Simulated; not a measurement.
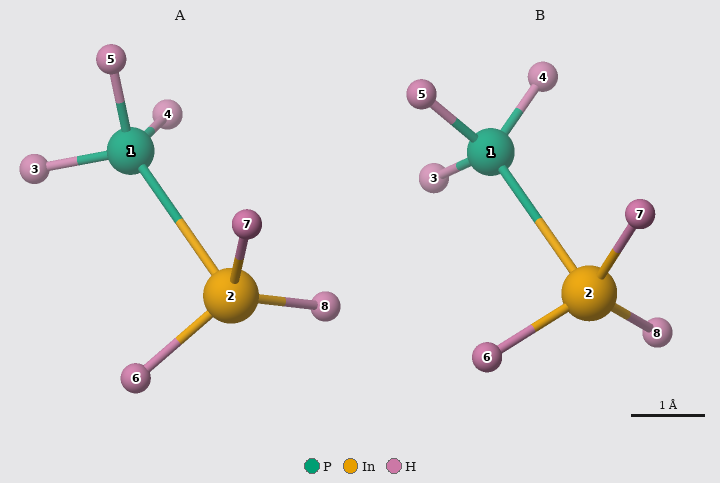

Two geometries of InPH$_{6}$, drawn at one scale. One is the start of a relaxation, the other its converged end. A ball-and-stick model, seen from a free direction.

Theory: RKS PBE0-D4/def2-TZVP. Set-up: force threshold 0.005 eV/Å; at most 150 steps.

**Which one is relaxed?**

Structure B is the relaxed one. The start comes from PBE-D4/def2-SVP. The largest moves after the best rigid fit, 0.85 Å, are those of H3, H4 and H5. Largest moves by element: H 0.85 Å, In 0.05 Å, P 0.02 Å. Some distances before and after: P1–In2 2.844 → 2.782 Å, P1–H3 1.431 → 1.411 Å, In2–H6 1.750 → 1.731 Å. Among other motions, groups turn about P1–In2 by about 60°. After 24 accepted moves (27 points after the start) the energy has fallen by 0.96 kcal/mol. Largest force component: 0.53 eV/Å at the start, 0.0014 eV/Å at the end. The line search rejected the trial steps at points 12, 18, 21 of the run, counted from 0. The forces were under the threshold at step 4 (counted from 0), but the run went on from there. The run took of the order of 2.2 core-minutes on a shared host.
